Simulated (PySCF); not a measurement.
# One shape, several levels: triplet C4H6OS

Aim: a comparison of 3 runs (U-r2SCAN/6-31G*, U-wB97X/6-31G*, UBLYP/6-31G*) of triplet C4H6OS. 

The calculation is run with PySCF 2.14.0.

### Step 1. The system as given

C4H6OS: 12 atoms, total charge 0, spin state triplet. SMILES of the parent species: `C#CCS(C)=O`. The coordinates come from a PBE0-D4/def2-TZVP relaxation. That shape belongs to the parent species and isn't relaxed for this state.

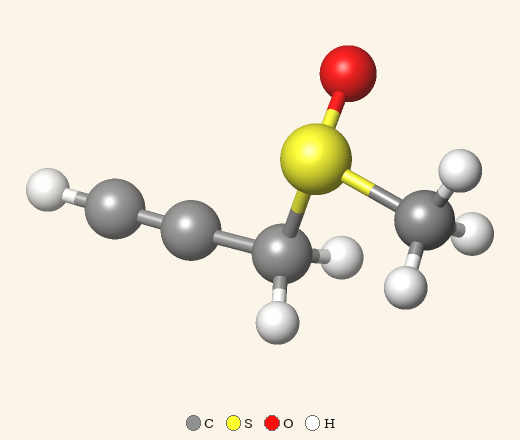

Viewed from a chosen angle; carbon grey, sulfur yellow, oxygen red, hydrogen white.

### Step 2. The energy at U-r2SCAN/6-31G(d) (spherical functions) (run 1)

job.py reads:

```python
from pyscf import gto, dft

molecule = gto.Mole()
molecule.atom = '''
C    1.313000   2.119900  -1.822000
C    1.026300   1.156100  -1.168500
C    0.645900   0.011200  -0.380100
S   -1.082200   0.186600   0.223600
C   -1.120500  -1.420000   1.035200
O   -1.065500   1.200500   1.295900
H    1.573300   2.977700  -2.395800
H    1.271300  -0.088700   0.512200
H    0.695700  -0.911400  -0.965900
H   -1.050300  -2.217600   0.293500
H   -0.309100  -1.481200   1.762300
H   -2.080100  -1.478400   1.548700
'''
molecule.charge = 0
molecule.spin = 2
molecule.verbose = 3
molecule.max_memory = 1860
molecule.basis = '6-31g*'
molecule.build()

ks = dft.UKS(molecule, xc='r2scan')
ks.conv_tol = 1e-10
ks.grids.level = 5
ks.kernel()
if not ks.converged:
    ks = ks.newton().run(ks.mo_coeff, ks.mo_occ)

e_tot = ks.e_tot
print(f'total energy: {e_tot:.8f} hartree')
```

Command:

```bash
OMP_NUM_THREADS=1 python job.py
```

Output:

```text
WARN: HOMO -0.0650968745059961 >= LUMO -0.294658169903683

WARN: HOMO -0.0494107099026948 >= LUMO -0.0502083868056524

WARN: HOMO -0.00569413351162318 >= LUMO -0.151166550076096

WARN: HOMO -0.047006180623471 >= LUMO -0.155786592477799

WARN: HOMO -0.0315832976500432 >= LUMO -0.193752724771299

WARN: HOMO -0.029725012403504 >= LUMO -0.196435771168812

WARN: HOMO -0.0321972783789732 >= LUMO -0.195925483541844

WARN: HOMO -0.0319393034598683 >= LUMO -0.195165134282021

WARN: HOMO -0.0329023877237029 >= LUMO -0.195613014826964

WARN: HOMO -0.0321649359575047 >= LUMO -0.194448384181907

WARN: HOMO -0.0328270322593673 >= LUMO -0.194654190084428

WARN: HOMO -0.0329182069308631 >= LUMO -0.194460811213271

WARN: HOMO -0.0328575645359366 >= LUMO -0.194239491935783

WARN: HOMO -0.0328744587849714 >= LUMO -0.194254832082406

WARN: HOMO -0.032881353871494 >= LUMO -0.194236751837723

WARN: HOMO -0.0328902870036805 >= LUMO -0.194203664876496

WARN: HOMO -0.032892291761581 >= LUMO -0.194199592259424

WARN: HOMO -0.0328944285262822 >= LUMO -0.194201317892474

WARN: HOMO -0.0328908482125194 >= LUMO -0.194198054851083

WARN: HOMO -0.0328917420864756 >= LUMO -0.194199616645781

WARN: HOMO -0.0328930843086992 >= LUMO -0.194200041487707

WARN: HOMO -0.0328924742675216 >= LUMO -0.194199436278588

WARN: HOMO -0.03289282621733 >= LUMO -0.194199800248415

converged SCF energy = -628.954496295361  <S^2> = 2.0097029  2S+1 = 3.0064617
total energy: -628.95449630 hartree
```

Run time: 2.9 min. Hardware: 1 thread of Intel Xeon Platinum 8259CL at 2.50GHz (Skylake/Cascade Lake), shared host; peak memory 0.57 GiB.

### Step 3. A single-point energy at U-wB97X/6-31G(d) (spherical functions) (run 2)

start.xyz reads:

```xyz
12
C4H6OS
C      1.313000     2.119900    -1.822000
C      1.026300     1.156100    -1.168500
C      0.645900     0.011200    -0.380100
S     -1.082200     0.186600     0.223600
C     -1.120500    -1.420000     1.035200
O     -1.065500     1.200500     1.295900
H      1.573300     2.977700    -2.395800
H      1.271300    -0.088700     0.512200
H      0.695700    -0.911400    -0.965900
H     -1.050300    -2.217600     0.293500
H     -0.309100    -1.481200     1.762300
H     -2.080100    -1.478400     1.548700
```

run.py reads:

```python
from pyscf import gto, dft

system = gto.Mole()
system.atom = 'start.xyz'
system.basis = '6-31g*'
system.max_memory = 1860
system.spin = 2
system.charge = 0
system.verbose = 3
system.build()

mf = dft.UKS(system, xc='wb97x')
mf.grids.level = 5
mf.conv_tol = 1e-10
mf.kernel()
if not mf.converged:
    mf = mf.newton().run(mf.mo_coeff, mf.mo_occ)

etot = mf.e_tot
print('Final energy', etot)
```

Command:

```bash
OMP_NUM_THREADS=1 python run.py
```

Output:

```text
WARN: HOMO 0.00653817149772573 >= LUMO -0.2898882488096

WARN: HOMO -0.104080206640373 >= LUMO -0.122533992748621

converged SCF energy = -629.03142303419  <S^2> = 2.0130545  2S+1 = 3.0086904
Final energy -629.0314230341895
```

Wall time 3.1 min (1 thread of Intel Xeon Platinum 8259CL at 2.50GHz (Skylake/Cascade Lake), shared host); peak memory 0.56 GiB.

### Step 4. A single-point energy at UBLYP/6-31G(d) (spherical functions) (run 3)

run.py reads:

```python
from pyscf import gto, dft

mol = gto.M(
    atom='''
C      2.481210     4.006030    -3.443081
C      1.939426     2.184712    -2.208145
C      1.220574     0.021165    -0.718285
S     -2.045062     0.352623     0.422543
C     -2.117438    -2.683411     1.956244
O     -2.013503     2.268616     2.448896
H      2.973106     5.627037    -4.527406
H      2.402409    -0.167619     0.967918
H      1.314682    -1.722296    -1.825286
H     -1.984779    -4.190657     0.554635
H     -0.584114    -2.799062     3.330264
H     -3.930819    -2.793771     2.926619
''',
    basis='6-31g*',
    verbose=3,
    spin=2,
    max_memory=1860,
    unit='bohr',
)

calc0 = dft.UKS(mol, xc='blyp')
calc0.conv_tol = 1e-10
calc0.grids.level = 5
calc0.kernel()
if not calc0.converged:
    calc0 = calc0.newton().run(calc0.mo_coeff, calc0.mo_occ)

e_final = calc0.e_tot
print('E(%s) = %.9f' % ('BLYP', e_final))
```

Command:

```bash
OMP_NUM_THREADS=1 python run.py
```

Output:

```text
WARN: HOMO -0.066025747450551 >= LUMO -0.281276922001551

WARN: HOMO -0.019054707828285 >= LUMO -0.0230040514275345

WARN: HOMO 0.00538857138008852 >= LUMO -0.130865301897324

WARN: HOMO -0.0463001848888718 >= LUMO -0.127153947046699

WARN: HOMO -0.01933609503156 >= LUMO -0.186654507360624

WARN: HOMO -0.0168444848623759 >= LUMO -0.190584647738234

WARN: HOMO -0.0185973578246998 >= LUMO -0.188756631932063

WARN: HOMO -0.0185574859925013 >= LUMO -0.188886106544235

WARN: HOMO -0.019228370252407 >= LUMO -0.189681783065067

WARN: HOMO -0.0188051206345841 >= LUMO -0.189271155643798

WARN: HOMO -0.0189699802519132 >= LUMO -0.189398405882679

WARN: HOMO -0.0189217297806548 >= LUMO -0.189395896531706

WARN: HOMO -0.0188954279460618 >= LUMO -0.189443396257686

WARN: HOMO -0.0189111037612451 >= LUMO -0.189496225136351

WARN: HOMO -0.0188922683467587 >= LUMO -0.18947501619708

WARN: HOMO -0.0188895967201255 >= LUMO -0.189482206619744

WARN: HOMO -0.0188915064293185 >= LUMO -0.189482224830923

WARN: HOMO -0.0188906220965626 >= LUMO -0.189482949562266

WARN: HOMO -0.0188907984379871 >= LUMO -0.189483331358604

WARN: HOMO -0.0188905960001078 >= LUMO -0.189482590374348

converged SCF energy = -629.021564286123  <S^2> = 2.0034037  2S+1 = 3.0022683
E(BLYP) = -629.021564286
```

Wall time 84 s (1 thread of Intel Xeon Platinum 8259CL at 2.50GHz (Skylake/Cascade Lake), shared host); peak memory 0.55 GiB.

### Step 5. All runs side by side

```tsv
run	level	energy (Eh)	dipole moment (D)	HOMO energy (eV)	⟨S²⟩	wall time
1	U-r2SCAN/6-31G* (spherical functions)	-628.954496	3.19	-0.90	2.010	2.9 min
2	U-wB97X/6-31G* (spherical functions)	-629.031423	3.15	-3.54	2.013	3.1 min
3	UBLYP/6-31G* (spherical functions)	-629.021564	3.00	-0.51	2.003	84 s
```

### Step 6. Outcome

```
                                 quantity          value
                      run 3: total energy  -629.02156 Eh
                     run 3: dipole moment         3.00 D
run 3: HOMO energy (highest over α and β)       -0.51 eV
                              run 3: ⟨S²⟩          2.003
```

**Reading.** The dipole moment runs from 3.00 D (UBLYP/6-31G*) to 3.19 D (U-r2SCAN/6-31G*). Totals of different functionals can't be ranked against each other. All runs together took 7.4 min, the longest 3.1 min.
